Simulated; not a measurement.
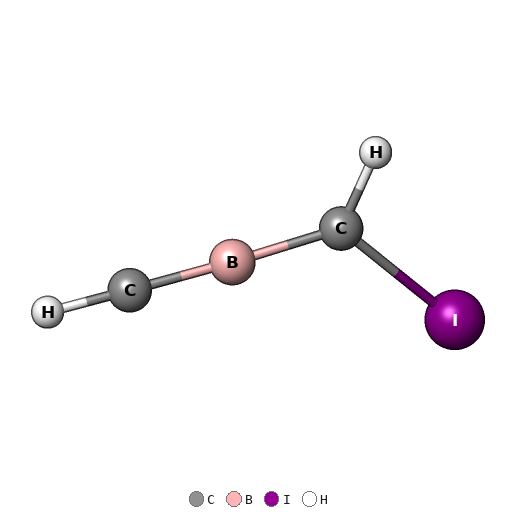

The geometry was computed by an optimisation with PBE-D4/def2-SVP. No frequency run is at hand to confirm it as a minimum. Properties computed with RKS PBE-D4/def2-SVP, core potentials on I.

What does the calculation give?

The species is C₂H₂BI.
- dipole moment: 1.11 D

Time and hardware: the run behind this (6 atoms in its input) took 9 s on 2 threads of Arm Neoverse V1. The host was shared, and the program was a development build.
